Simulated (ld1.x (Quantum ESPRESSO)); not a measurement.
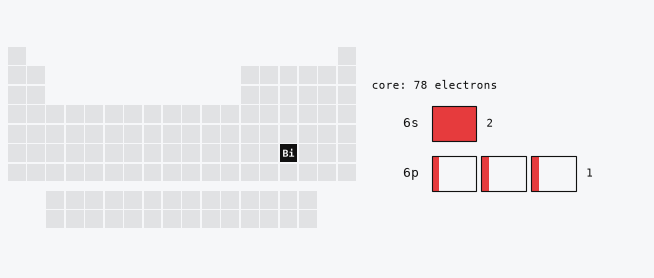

Figure 1. Left, the place of bismuth in the periodic table; right, the valence shells of the reference configuration: a box for each of the 2l + 1 orbitals, shaded by the share of the shell that is filled, with the electron count at the right.

## Run report: Bi, pseudopotential generation

- system: bismuth (Bi, Z = 83), core [Xe] 4f14 5d10, reference valence 6s2 6p1 (an ion of charge +2), valence charge 5.
- method: PAW potential, PBE, non-relativistic, made with ld1.x (Quantum ESPRESSO) 7.5

### The input
```
 &input
   title='Bi', zed=83., rel=0, dft='PBE', iswitch=3,
   config='[Xe] 4f14 5d10 6s2 6p1',
   nld=2, rlderiv=2.35, eminld=-4.0, emaxld=5.0, deld=0.02
 /
 &inputp
   pseudotype=3, lpaw=.true., tm=.true., lloc=-1, rcloc=1.70,
   nlcc=.true., rcore=1.30,
   which_augfun='PSQ', rmatch_augfun_nc=.true.,
   file_pseudopw='Bi.UPF', file_wfcaegen='ae.wfc', file_wfcncgen='nc.wfc', file_beta='beta', file_chi='chi', file_wfcusgen='us.wfc'
 /
4
6S  1  0   2.00   0.00  2.00  2.15  0.0
6S  1  0   0.00   1.20  2.00  2.15  0.0
6P  2  1   1.00   0.00  1.68  1.78  0.0
6P  2  1   0.00  -0.45  1.68  1.78  0.0
 &test
   configts(1)='6s2 6p1'
 /
```

Hardware: 1 CPU thread, shared host.

Run as:
```bash
ld1.x < Bi.in > Bi.out
```

### Log
```
     Program LD1 v.7.5
     --------------------------- All-electron run ----------------------------

     Bi

     atomic number is 83.00
     dft =PBE   lsd =0 sic =0 latt =0  beta=0.20 tr2=1.0E-14
     Exchange-correlation= PBE
                           (   1   4   3   4   0   0   0)
     mesh =1283 r(mesh) = 100.09897 a.u. xmin = -7.00 dx = 0.01250
     1 Ry =  13.60569312 eV

     n l     nl                  e(Ry)          e(Ha)          e(eV)
     1 0     1S 1( 2.00)     -5956.3410     -2978.1705    -81040.1484
     2 0     2S 1( 2.00)     -1007.6891      -503.8446    -13710.3093
     2 1     2P 1( 6.00)      -970.9289      -485.4644    -13210.1600
     3 0     3S 1( 2.00)      -242.6108      -121.3054     -3300.8880
     3 1     3P 1( 6.00)      -225.0700      -112.5350     -3062.2340
     4 0     4S 1( 2.00)       -55.4982       -27.7491      -755.0912
     4 1     4P 1( 6.00)       -47.7559       -23.8779      -649.7520
     3 2     3D 1(10.00)      -192.3300       -96.1650     -2616.7824
     5 0     5S 1( 2.00)       -10.4864        -5.2432      -142.6753
     5 1     5P 1( 6.00)        -7.8460        -3.9230      -106.7503
     4 2     4D 1(10.00)       -33.4466       -16.7233      -455.0635
     4 3     4F 1(14.00)       -14.0063        -7.0031      -190.5651
     5 2     5D 1(10.00)        -3.5270        -1.7635       -47.9869
     6 0     6S 1( 2.00)        -1.9647        -0.9823       -26.7307
     6 1     6P 1( 1.00)        -1.3975        -0.6987       -19.0137

     final scf error:  8.4E-15 reached in  39 iterations

     Etot =  -40196.831921 Ry,  -20098.415960 Ha, -546905.759633 eV

     Ekin =   40187.687424 Ry,   20093.843712 Ha,  546781.342409 eV
     Encl =  -95523.243997 Ry,  -47761.621998 Ha,-1299659.943930 eV
     Eh   =   15877.463898 Ry,    7938.731949 Ha,  216023.901372 eV
     Exc  =    -738.739246 Ry,    -369.369623 Ha,  -10051.059484 eV

     normalization and overlap integrals

     s(1S/1S) =  1.000000  <r> =   0.0182  <r2> =    0.0004  r(max) =   0.0120
     s(2S/2S) =  1.000000  <r> =   0.0766  <r2> =    0.0069  r(max) =   0.0660
     s(2P/2P) =  1.000000  <r> =   0.0647  <r2> =    0.0051  r(max) =   0.0507
     s(3S/3S) =  1.000000  <r> =   0.1925  <r2> =    0.0422  r(max) =   0.1793
     s(3P/3P) =  1.000000  <r> =   0.1831  <r2> =    0.0387  r(max) =   0.1684
     s(4S/4S) =  1.000000  <r> =   0.4198  <r2> =    0.1983  r(max) =   0.3940
     s(4P/4P) =  1.000000  <r> =   0.4220  <r2> =    0.2019  r(max) =   0.3940
     s(3D/3D) =  1.000000  <r> =   0.1595  <r2> =    0.0297  r(max) =   0.1312
     s(5S/5S) =  1.000000  <r> =   0.9251  <r2> =    0.9576  r(max) =   0.8553
     s(5P/5P) =  1.000000  <r> =   0.9885  <r2> =    1.0998  r(max) =   0.8991
     s(4D/4D) =  1.000000  <r> =   0.4252  <r2> =    0.2082  r(max) =   0.3843
     s(4F/4F) =  1.000000  <r> =   0.4318  <r2> =    0.2216  r(max) =   0.3391
     s(5D/5D) =  1.000000  <r> =   1.2060  <r2> =    1.6731  r(max) =   1.0316
     s(6S/6S) =  1.000000  <r> =   2.3050  <r2> =    5.9425  r(max) =   2.0517
     s(6P/6P) =  1.000000  <r> =   2.6930  <r2> =    8.1444  r(max) =   2.3541

     ------------------------ End of All-electron run ------------------------

     --------------------- Generating PAW atomic setup --------------------

      Generating local potential from pseudized AE potential:
      Matching radius rcloc =   1.7000

      Local pseudo, rcloc= 1.701 Estimated cut-off energy=     8.30 Ry

      Computing core charge for nlcc:

       r > 1.31 : true rho core
       r < 1.31 : rho core = a sin(br)/r    a=  18.32  b=   1.96

      Integrated core pseudo-charge :  17.56
      Wfc-us  6S rcutus= 2.130  Estimated cut-off energy=     9.97 Ry
      Wfc-us  6S rcutus= 2.130  Estimated cut-off energy=    15.67 Ry
      Wfc-us  6P rcutus= 1.788  Estimated cut-off energy=    21.08 Ry
      Wfc-us  6P rcutus= 1.788  Estimated cut-off energy=    21.99 Ry

     Required augmentation: PSQ   radius:    2.150000

     Q pseudized with Bessel functions
     Expected ecutrho=     101.5867 due to l1=  1   l2=  1

 %%%%%%%%%%%%%%%%%%%%%%%%%%%%%%%%%%%%%%%%%%%%%%%%%%%%%%%%%%%%%%%%%%%%%%%%%%%%%%
     Error in routine new_paw_hamiltonian (1):
     negative rho
 %%%%%%%%%%%%%%%%%%%%%%%%%%%%%%%%%%%%%%%%%%%%%%%%%%%%%%%%%%%%%%%%%%%%%%%%%%%%%%

     stopping ...
```

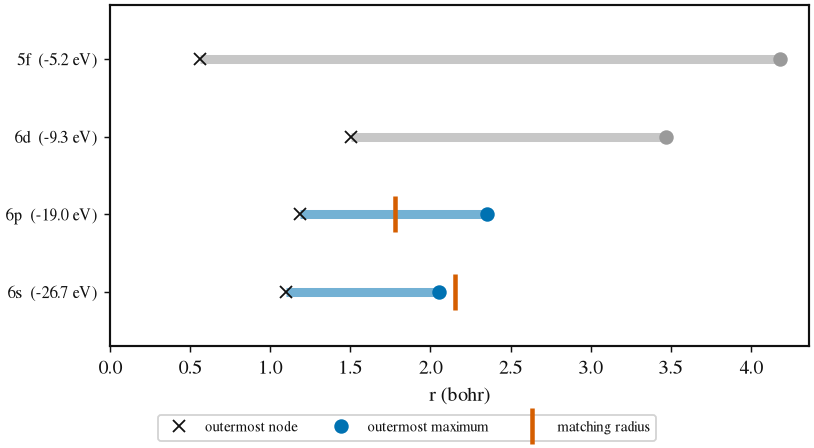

Figure 2. Outer shells of the all-electron reference atom: each bar runs from the outermost node (or the nucleus) to the outermost maximum of u(r); the tick is the radius chosen for the pseudo-wave. Shells without a tick have no pseudo-wave of their own. Levels, nodes and maxima are from ld1.x, non-relativistic.

- Radii against the shells: 6s: 2.15 bohr, outside the maximum; 6p: 1.78 bohr, between node and maximum.

### What the run reported

| quantity | value |
| --- | --- |
| outcome | ended with an error |

### What went wrong

The generator stopped with the message “new_paw_hamiltonian: negative rho”. In words: the spherical valence density built from the smooth waves and the augmentation charge turned negative at some radius.

Run time: the run behind this lasted 0.13 s of wall time on one thread (processor not recorded).
